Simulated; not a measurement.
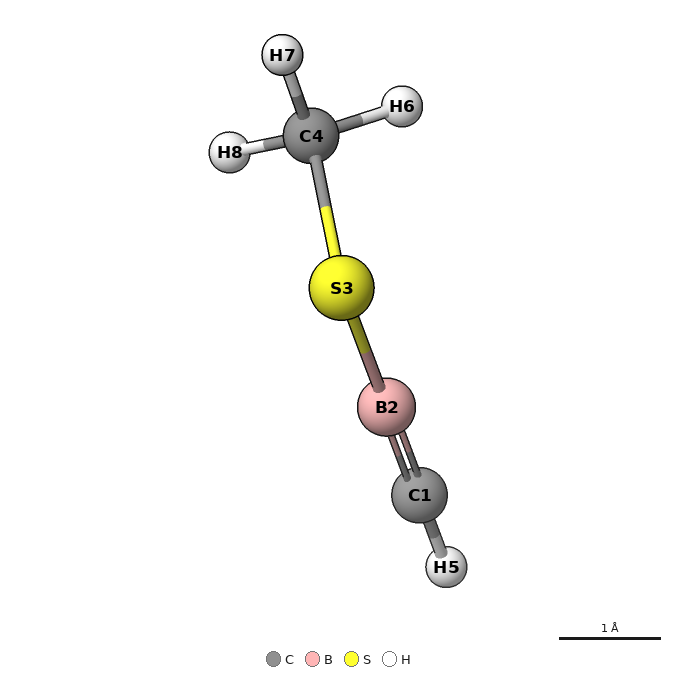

The atoms are numbered. State: charge −1, singlet. The geometry was computed by an optimisation with PBE0-D4/def2-TZVPD. No frequency run is at hand to confirm it as a minimum.

### How are the neighbours of atom 1 arranged?

C1 has 2 neighbours (B2 at 1.32, H5 at 1.07 Å); the arrangement is linear.

### What is the geometry at S3?

S3 has 2 neighbours (B2 at 1.80, C4 at 1.82 Å); the arrangement is bent.

### What is the geometry at C4?

C4 has 4 neighbours (S3 at 1.82, H6 at 1.09, H7 at 1.09, H8 at 1.09 Å); the arrangement is tetrahedral.

### Describe the coordination of atom 2.

B2 has 2 neighbours (C1 at 1.32, S3 at 1.80 Å); the arrangement is linear.

Run time: the PBE0-D4/def2-TZVPD relaxation behind this (8 atoms in its input) took 13 s of wall time on 2 threads of AMD EPYC 9R45. The host was shared, so the time is rough. The program was a development build.
